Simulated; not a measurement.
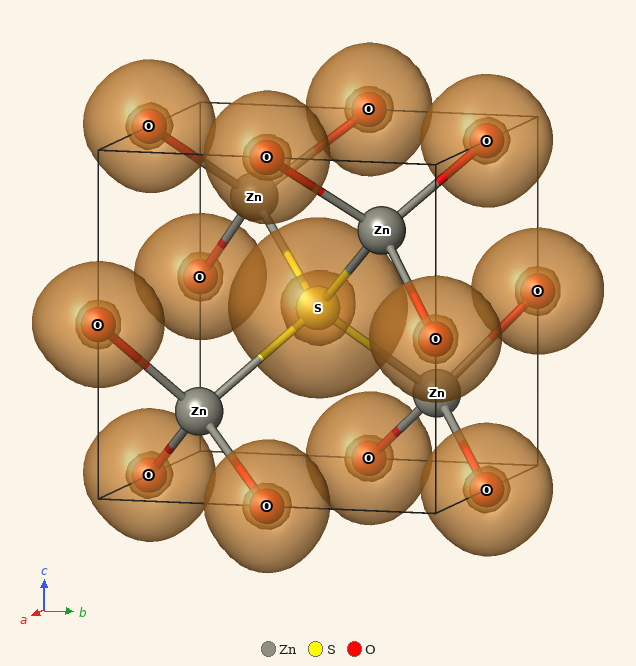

The picture shows: Zn4SO3. Isosurface of the ELF at 0.65 (orange), seen slightly off an axis. Core shells and regions of very low density are left out. Sticks mark near contacts.

Space group P-43m; a structure generated by program, which may or may not match a known phase; computed pressure about −5 GPa in this cell.

These are results of DFT PBEsol, scalar-relativistic, plane waves, PAW, not measurements.

Question: What do the ELF domains correspond to?

Answer: The ELF exceeds this value in three regions wrapped around O (the valence shell of each) and one region wrapped around S (its valence shell), counted in one cell of 8 atoms. Regions shared between cells count once.

Values along some short contacts:
Zn–O (2.04 Å): the ELF peaks at about 0.85 in the valence shell of O, 0.6 Å from its nucleus, and is about 0.25 at the midpoint (no shared electron pair shows on this line). Zn–S (2.26 Å): the ELF peaks at about 0.90 in the valence shell of S, 0.8 Å from its nucleus, and is about 0.55 at the midpoint.

Question: Which way does charge flow, and how much by Bader's partition?

Answer: Electrons move from Zn towards S and O. Bader charges: Zn +1.10, S −0.85 and O −1.18 e.

The PBEsol single point behind this (8 atoms in its input) needed 48 s of wall time on 4 threads of Arm Neoverse V2, with a peak memory of 0.68 GiB. Launch command: `dft run input.yaml --threads 4 --pin off --max-ram 8192MiB --backend cpu --events-out ev --progress --plain --runs-dir out`. The host was shared, so the time is rough. The program was a development build.
